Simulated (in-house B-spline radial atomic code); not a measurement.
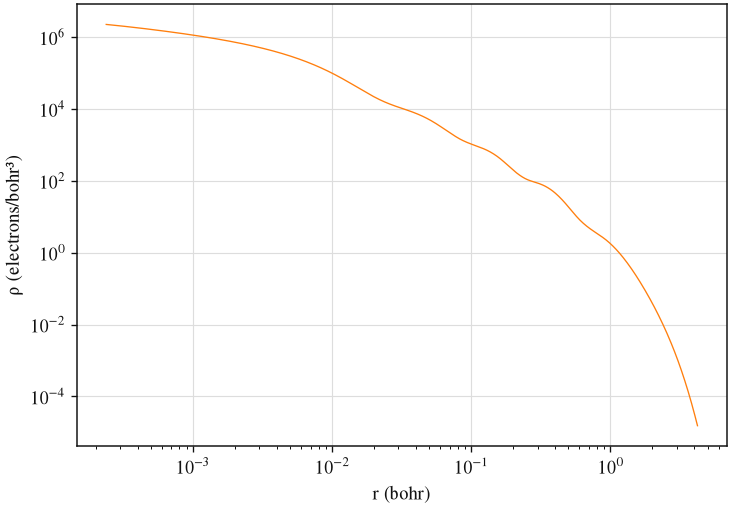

The polonium ion Po⁵⁺; electrons: [Xe] 4f14 5d10 6s1. Computed with an in-house B-spline radial code: Dirac-Hartree-Fock, average of configuration, Fermi nucleus, basis-set limit.

```
Z = 84
electrons = 79.0
configuration = [Xe] 4f14 5d10 6s1
hamiltonian = dirac
method = hf
spin_polarised = False
nucleus = fermi
rms_radius = 5.5628
mass_number = 209
atomic_mass = 208.982430361
speed_of_light = 137.035999084
```

The plot shows the electron density ρ(r) on a logarithmic scale.

Question: Read the plot.

Answer: The density falls from 2.3×10⁶ electrons/bohr³ at the inner end (r = 0.00024 bohr) to 0.001 at r = 3.06 bohr, a common measure of the size of an atom or ion. The highest occupied orbital, 6s (⟨r⟩ = 1.87 bohr, −69.4 eV), is also the most diffuse and sets the fall-off far out: over the last part drawn ln ρ falls by 3.6 per bohr, against 2√(−2ε) = 4.5 for the pure exponential. The steps in the slope mark the shells; the radial density has its minima at 0.021, 0.085 and 0.24 bohr.

Run time: a run of the calculation behind this took 1.8 s of wall time on one thread (processor not recorded).
